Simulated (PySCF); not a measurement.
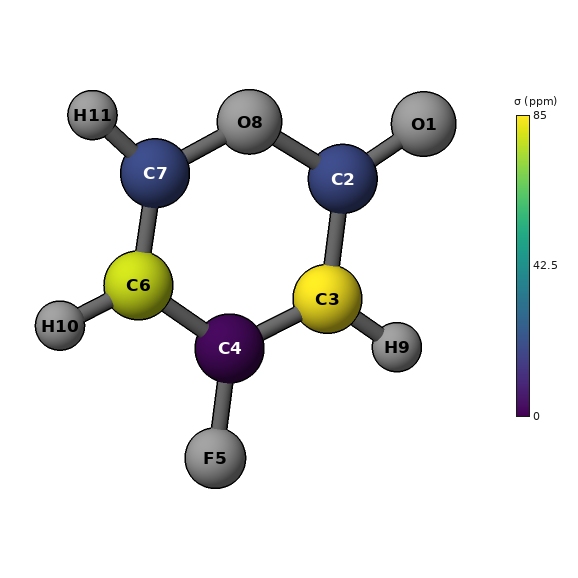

Atoms are coloured by their isotropic NMR shieldings (C only, the others grey). Computed geometry: PBE0-D3(BJ)/def2-SVP optimisation. No frequency run is at hand to confirm it as a minimum. Level of theory: GIAO PBE0/pcSseg-1 NMR shielding, non-relativistic, IEF-PCM water (PySCF 2.14.0).

Question: Which C atom is the most shielded (lowest chemical shift)?

Answer: C3 (84.6 ppm).

Question: Which C atom is the least shielded (highest chemical shift)?

Answer: C4 (2.1 ppm).

Question: How wide is the range of C shifts?

Answer: 82.5 ppm.

List the isotropic NMR shieldings of the C atoms.

| atom | σ (ppm) |
| --- | --- |
| C2 | 19.3 |
| C3 | 84.6 |
| C4 | 2.1 |
| C6 | 78.7 |
| C7 | 19.8 |

Run time: the PBE0/pcSseg-1 NMR shielding run behind this (11 atoms in its input) needed 13 s of wall time on one thread of Arm Neoverse V1, with a peak memory of 0.81 GiB. The host was shared with other jobs.
